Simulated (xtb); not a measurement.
Run report: C2H3FSi, frequency calculation

- system: C2H3FSi, SMILES FC1=C[SiH2]1
- method: GFN2-xTB (xtb 6.7.1 later snapshot)

The geometry was optimised with GFN2-xTB.

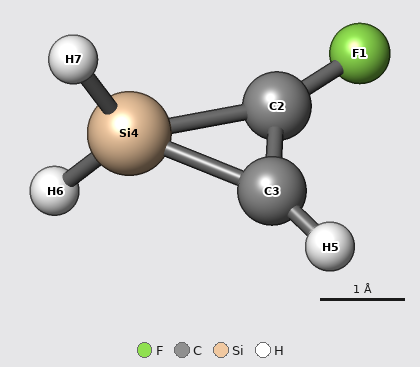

*The structure (ball-and-stick view, seen at a tilt; atoms are numbered from 1 in the order of the input).*

Bond lengths as drawn: C–C 1.33 Å, C–F 1.34 Å, C–H 1.07 Å, C–Si 1.86 to 1.88 Å and H–Si 1.45 Å.

Input (geom.xyz):
```
7
start
F     -0.11237500    -2.29533900     0.17309200
C     -0.06117500    -0.95436700     0.11139600
C     -0.35690300     0.03603300     0.95473500
Si     0.27193400     0.69359100    -0.68732400
H     -0.73129000     0.12987400     1.95782600
H     -0.64897300     1.21853200    -1.68352900
H      1.63877200     1.17166600    -0.82619600
```

Machine: 1 thread of Arm Neoverse V1, 24 GiB of memory available, shared host.

Launched with:
```bash
xtb geom.xyz --hess --parallel 1 | tee geom.out
```

Log:
```
* xtb version 6.7.1
   ID    Z sym.   atoms
    1    9 F      1
    2    6 C      2, 3
    3   14 Si     4
    4    1 H      5-7

           -------------------------------------------------
          |                Calculation Setup                |
           -------------------------------------------------

          program call               : xtb geom.xyz --hess --parallel 1
          coordinate file            : geom.xyz
          omp threads                :                     1

           -------------------------------------------------
          |                 G F N 2 - x T B                 |
           -------------------------------------------------

      * Hamiltonian:
        H0-scaling (s, p, d)           1.850000    2.230000    2.230000
        zeta-weighting                 0.500000
      * Dispersion:
        s8                             2.700000
        a1                             0.520000
        a2                             5.000000
        s9                             5.000000
      * Repulsion:
        kExp                           1.500000    1.000000
        rExp                           1.000000
      * Coulomb:
        alpha                          2.000000
        third order                    shell-resolved
        anisotropic                    true
        a3                             3.000000
        a5                             4.000000
        cn-shift                       1.200000
        cn-exp                         4.000000
        max-rad                        5.000000

          ...................................................
          :                      SETUP                      :
          :.................................................:
          :  # basis functions                  25          :
          :  # atomic orbitals                  24          :
          :  # shells                           12          :
          :  # electrons                        22          :
          :  max. iterations                   250          :
          :  Hamiltonian                  GFN2-xTB          :
          :  restarted?                      false          :
          :  GBSA solvation                  false          :
          :  PC potential                    false          :
          :  electronic temp.          300.0000000     K    :
          :  accuracy                    1.0000000          :
          :  -> integral cutoff          0.2500000E+02      :
          :  -> integral neglect         0.1000000E-07      :
          :  -> SCF convergence          0.1000000E-05 Eh   :
          :  -> wf. convergence          0.1000000E-03 e    :
          :  Broyden damping             0.4000000          :
          :  net charge                          0          :
          :  unpaired electrons                  0          :
          ...................................................

 iter      E             dE          RMSdq      gap      omega  full diag
   1    -12.2251050 -0.122251E+02  0.628E+00    4.03       0.0  T
   2    -12.2558862 -0.307811E-01  0.426E+00    3.55       1.0  T
   3    -12.2709127 -0.150265E-01  0.277E+00    3.95       1.0  T
   4    -12.2840784 -0.131658E-01  0.905E-01    3.91       1.0  T
   5    -12.2845406 -0.462178E-03  0.406E-01    3.85       1.0  T
   6    -12.2851415 -0.600915E-03  0.261E-01    3.91       1.0  T
   7    -12.2853358 -0.194275E-03  0.511E-02    3.88       1.0  T
   8    -12.2853345  0.125629E-05  0.301E-02    3.88       1.3  T
   9    -12.2853368 -0.226588E-05  0.745E-03    3.88       5.1  T
  10    -12.2853369 -0.108237E-06  0.120E-03    3.88      31.6  T
  11    -12.2853369  0.536751E-08  0.144E-03    3.88      26.3  T
  12    -12.2853369 -0.592819E-08  0.368E-04    3.88     102.6  T
  13    -12.2853369 -0.427972E-09  0.844E-05    3.88     447.7  T

   *** convergence criteria satisfied after 13 iterations ***

         #    Occupation            Energy/Eh            Energy/eV
      -------------------------------------------------------------
         1        2.0000           -0.8044527             -21.8903
       ...           ...                  ...                  ...
         5        2.0000           -0.5111953             -13.9103
         6        2.0000           -0.5059085             -13.7665
         7        2.0000           -0.5027184             -13.6797
         8        2.0000           -0.4487278             -12.2105
         9        2.0000           -0.4149148             -11.2904
        10        2.0000           -0.4014324             -10.9235
        11        2.0000           -0.3699014             -10.0655 (HOMO)
        12                         -0.2272387              -6.1835 (LUMO)
        13                         -0.2207014              -6.0056
        14                         -0.1740091              -4.7350
        15                         -0.1358821              -3.6975
        16                         -0.1217374              -3.3126
       ...                                ...                  ...
        24                          0.7384819              20.0951
      -------------------------------------------------------------
                  HL-Gap            0.1426627 Eh            3.8820 eV
             Fermi-level           -0.2985700 Eh           -8.1245 eV

 SCC (total)                   0 d,  0 h,  0 min,  0.004 sec
 SCC setup                      ...        0 min,  0.000 sec (  1.803%)
 Dispersion                     ...        0 min,  0.000 sec (  0.876%)
 classical contributions        ...        0 min,  0.000 sec (  0.174%)
 integral evaluation            ...        0 min,  0.000 sec ( 12.565%)
 iterations                     ...        0 min,  0.002 sec ( 62.165%)
 molecular gradient             ...        0 min,  0.001 sec ( 20.289%)
 printout                       ...        0 min,  0.000 sec (  1.754%)

         :::::::::::::::::::::::::::::::::::::::::::::::::::::
         ::                     SUMMARY                     ::
         :::::::::::::::::::::::::::::::::::::::::::::::::::::
         :: total energy             -12.158497270502 Eh    ::
         :: gradient norm              0.000030817986 Eh/a0 ::
         :: HOMO-LUMO gap              3.882049173845 eV    ::
         ::.................................................::
         :: SCC energy               -12.285335847331 Eh    ::
         :: -> isotropic ES            0.021163752379 Eh    ::
         :: -> anisotropic ES          0.001849617527 Eh    ::
         :: -> anisotropic XC          0.001564356600 Eh    ::
         :: -> dispersion             -0.003285637731 Eh    ::
         :: repulsion energy           0.126838576829 Eh    ::
         :: add. restraining           0.000000000000 Eh    ::
         :: total charge              -0.000000000000 e     ::
         :::::::::::::::::::::::::::::::::::::::::::::::::::::

           -------------------------------------------------
          |                Numerical Hessian                |
           -------------------------------------------------
step length          :   0.00500
SCC accuracy         :   0.30000
Hessian scale factor :   1.00000
frozen atoms in %    :   0.00000    0
RMS gradient         :   0.00003
estimated CPU  time      0.00 min

writing file <hessian>, containing the non-mass-weighted Hessian matrix in atomic units (Eₕ/Bohr²).

 projected vibrational frequencies (cm⁻¹)
eigval :       -0.00    -0.00    -0.00    -0.00     0.00     0.00
eigval :      298.90   307.22   371.23   494.00   553.08   610.18
eigval :      752.24   760.06   802.42  1009.05  1116.23  1641.85
eigval :     2311.59  2342.74  3079.52
           -------------------------------------------------
          |                Property Printout                |
           -------------------------------------------------

    * Orbital Energies and Occupations

         #    Occupation            Energy/Eh            Energy/eV
      -------------------------------------------------------------
         1        2.0000           -0.8044528             -21.8903
         2        2.0000           -0.7385139             -20.0960
         3        2.0000           -0.5878710             -15.9968
         4        2.0000           -0.5553779             -15.1126
         5        2.0000           -0.5111954             -13.9103
         6        2.0000           -0.5059088             -13.7665
         7        2.0000           -0.5027185             -13.6797
         8        2.0000           -0.4487276             -12.2105
         9        2.0000           -0.4149149             -11.2904
        10        2.0000           -0.4014326             -10.9235
        11        2.0000           -0.3699013             -10.0655 (HOMO)
        12                         -0.2272383              -6.1835 (LUMO)
        13                         -0.2207016              -6.0056
        14                         -0.1740087              -4.7350
        15                         -0.1358820              -3.6975
        16                         -0.1217371              -3.3126
        17                         -0.0724361              -1.9711
        18                          0.1066369               2.9017
        19                          0.1667577               4.5377
        20                          0.2016431               5.4870
        21                          0.5138260              13.9819
        22                          0.6015780              16.3698
       ...                                ...                  ...
        24                          0.7384821              20.0951
      -------------------------------------------------------------
                  HL-Gap            0.1426630 Eh            3.8821 eV
             Fermi-level           -0.2985698 Eh           -8.1245 eV

     #   Z          covCN         q      C6AA      α(0)
     1   9          0.784    -0.214    11.376     3.984
     2   6          2.644     0.057    26.702     8.453
     3   6          2.785    -0.159    32.095     9.280
     4  14          3.598     0.399   100.661    19.271
     5   1          0.926     0.049     2.334     2.389
     6   1          0.921    -0.066     4.510     3.321
     7   1          0.921    -0.066     4.510     3.321

 Mol. C6AA /au·bohr⁶  :        881.683273
 Mol. C8AA /au·bohr⁸  :      30747.056859
 Mol. α(0) /au        :         50.020264

Wiberg/Mayer (AO) data.
largest (>0.10) Wiberg bond orders for each atom

 ---------------------------------------------------------------------------
     #   Z sym  total        # sym  WBO       # sym  WBO       # sym  WBO
 ---------------------------------------------------------------------------
     1   9      1.136 --     2      0.968
     2   6      3.813 --     3      1.836     1      0.968     4      0.937
     3   6      3.933 --     2      1.836     4      0.976     5      0.953
     4  14      3.767 --     3      0.976     2      0.937     6      0.873
                             7      0.873
     5   1      0.998 --     3      0.953
     6   1      0.996 --     4      0.873
     7   1      0.996 --     4      0.873
 ---------------------------------------------------------------------------

Topologies differ in total number of bonds
Writing topology from bond orders to xtbtopo.mol

molecular dipole:
                 x           y           z       tot (Debye)
 q only:        0.160       1.048      -0.368
   full:        0.160       1.074      -0.367       2.913
molecular quadrupole (traceless):
                xx          xy          yy          xz          yz          zz
 q only:        1.307      -0.288      -3.498      -0.371       0.510       2.191
  q+dip:        1.206       0.132      -5.025      -1.158      -0.674       3.820
   full:        1.602      -0.006      -4.735      -0.676      -0.323       3.134

           -------------------------------------------------
          |               Frequency Printout                |
Molecule has the following symmetry elements: (sigma)
It seems to be the Cs point group
           -------------------------------------------------
 projected vibrational frequencies (cm⁻¹)
eigval :       -0.00    -0.00    -0.00    -0.00     0.00     0.00
eigval :      298.90   307.22   371.23   494.00   553.08   610.18
eigval :      752.24   760.06   802.42  1009.05  1116.23  1641.85
eigval :     2311.59  2342.74  3079.52
 reduced masses (amu)
    1:      3.69    2:      8.35    3:     13.12    4:      8.08    5:     11.45    6:      4.58
    7:      2.50    8:      9.26    9:      1.43   10:      1.18   11:      1.14   12:      4.11
   13:      2.71   14:      1.33   15:      1.23   16:      1.78   17:      5.85   18:      8.91
   19:      1.06   20:      1.03   21:      1.10
 IR intensities (km·mol⁻¹)
    1:      0.70    2:      0.71    3:      0.54    4:      1.29    5:      1.16    6:      0.83
    7:      2.27    8:     20.69    9:      0.75   10:    123.95   11:     95.05   12:     16.96
   13:     39.43   14:     41.72   15:    267.17   16:      4.62   17:    137.11   18:    124.95
   19:    438.38   20:    126.67   21:     43.89
 Raman intensities (Ä⁴*amu⁻¹)
    1:      0.00    2:      0.00    3:      0.00    4:      0.00    5:      0.00    6:      0.00
    7:      0.00    8:      0.00    9:      0.00   10:      0.00   11:      0.00   12:      0.00
   13:      0.00   14:      0.00   15:      0.00   16:      0.00   17:      0.00   18:      0.00
   19:      0.00   20:      0.00   21:      0.00
 output can be read by thermo (or use thermo option).
 writing <g98.out> molden fake output.
 recommended (thermochemical) frequency scaling factor: 1.0
           -------------------------------------------------
          |             Thermodynamic Functions             |
           -------------------------------------------------

cs  symmetry found (for desy threshold:  0.10E+00) used in thermo

          ...................................................
          :                      SETUP                      :
          :.................................................:
          :  # frequencies                          15      :
          :  # imaginary freq.                       0      :
          :  linear?                             false      :
          :  only rotor calc.                    false      :
          :  symmetry                               cs      :
          :  rotational number                       1      :
          :  scaling factor                  1.0000000      :
          :  rotor cutoff                   50.0000000 cm⁻¹ :
          :  imag. cutoff                  -20.0000000 cm⁻¹ :
          :.................................................:

    mode    ω/cm⁻¹     T·S(HO)/kcal·mol⁻¹    T·S(FR)/kcal·mol⁻¹   T·S(vib)
   ------------------------------------------------------------------------
       1    298.90    -0.42428 ( 99.92%)    -0.52668 (  0.08%)    -0.42436
   ------------------------------------------------------------------------

   temp. (K)  partition function   enthalpy   heat capacity  entropy
                                   cal/mol     cal/K/mol   cal/K/mol   J/K/mol
 298.15  VIB   2.77                 1296.206     11.056      6.373
         ROT  0.575E+05              888.727      2.981     24.758
         INT  0.159E+06             2184.934     14.037     31.131
         TR   0.195E+26             1481.212      4.968     38.826
         TOT                        3666.1459    19.0052    69.9564   292.6974

       T/K    H(0)-H(T)+PV         H(T)/Eh          T*S/Eh         G(T)/Eh
   ------------------------------------------------------------------------
    298.15    0.584238E-02    0.433189E-01    0.332385E-01    0.100804E-01
   ------------------------------------------------------------------------

         :::::::::::::::::::::::::::::::::::::::::::::::::::::
         ::                  THERMODYNAMIC                  ::
         :::::::::::::::::::::::::::::::::::::::::::::::::::::
         :: total free energy         -12.148416877771 Eh   ::
         ::.................................................::
         :: total energy              -12.158497270525 Eh   ::
         :: zero point energy           0.037476542890 Eh   ::
         :: G(RRHO) w/o ZPVE           -0.027396150137 Eh   ::
         :: G(RRHO) contrib.            0.010080392754 Eh   ::
         :::::::::::::::::::::::::::::::::::::::::::::::::::::

           -------------------------------------------------
          | TOTAL ENERGY              -12.158497270525 Eh   |
          | TOTAL ENTHALPY            -12.115178352220 Eh   |
          | TOTAL FREE ENERGY         -12.148416877771 Eh   |
          | GRADIENT NORM               0.000030607479 Eh/α |
          | HOMO-LUMO GAP               3.882056809164 eV   |
           -------------------------------------------------

------------------------------------------------------------------------
------------------------------------------------------------------------
 total:
 *  cpu-time:     0 d,  0 h,  0 min,  0.103 sec
 * ratio c/w:     1.000 speedup
 SCF:
 *  cpu-time:     0 d,  0 h,  0 min,  0.004 sec
 * ratio c/w:     0.999 speedup
 analytical hessian:
 *  cpu-time:     0 d,  0 h,  0 min,  0.090 sec
 * ratio c/w:     1.000 speedup
```

File vibspectrum:
```
$vibrational spectrum
#  mode     symmetry     wave number   IR intensity    selection rules
#                         cm**(-1)      (km*mol⁻¹)        IR
     1                      -0.00         0.00000          -
     2                      -0.00         0.00000          -
     3                      -0.00         0.00000          -
     4                      -0.00         0.00000          -
     5                       0.00         0.00000          -
     6                       0.00         0.00000          -
     7        a            298.90         2.26640         YES
     8        a            307.22        20.68509         YES
     9        a            371.23         0.74726         YES
    10        a            494.00       123.94679         YES
    11        a            553.08        95.05112         YES
    12        a            610.18        16.96130         YES
    13        a            752.24        39.42601         YES
    14        a            760.06        41.72488         YES
    15        a            802.42       267.17343         YES
    16        a           1009.05         4.62203         YES
    17        a           1116.23       137.10612         YES
    18        a           1641.85       124.94847         YES
    19        a           2311.59       438.37600         YES
    20        a           2342.74       126.66536         YES
    21        a           3079.52        43.88589         YES
$end
```

Standard error:
```
normal termination of xtb
```

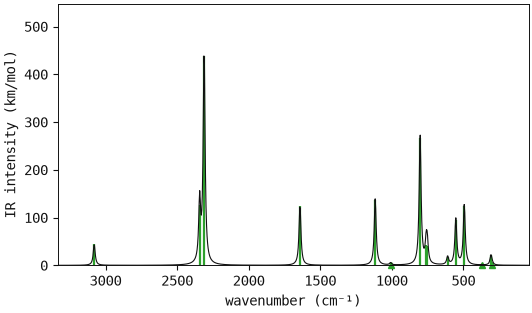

*Harmonic infrared spectrum, unscaled: sticks (degenerate modes added up, dark ones marked on the axis) with a Lorentzian envelope of 16 cm⁻¹ full width, scaled to the tallest stick.*

15 modes from 299 to 3080 cm⁻¹, none imaginary. The strongest line is at 2312 cm⁻¹ (438 km/mol). All modes, in cm⁻¹ (km/mol): 299 (2.3), 307 (21), 371 (0.7), 494 (124), 553 (95), 610 (17.0), 752 (39), 760 (42), 802 (267), 1009 (4.6), 1116 (137), 1642 (125), 2312 (438), 2343 (127), 3080 (44).

Summary:

```tsv
quantity	value
outcome	converged
electrons treated	22
total energy	−12.158497 hartree
dispersion energy	−0.003286 hartree
basis functions	25
HOMO	−10.07 eV
LUMO	−6.18 eV
zero-point energy	0.037477 hartree
dipole moment	2.91 D
wavenumbers, lowest and highest	299 and 3080 cm⁻¹
peak memory	0.072 GiB
```
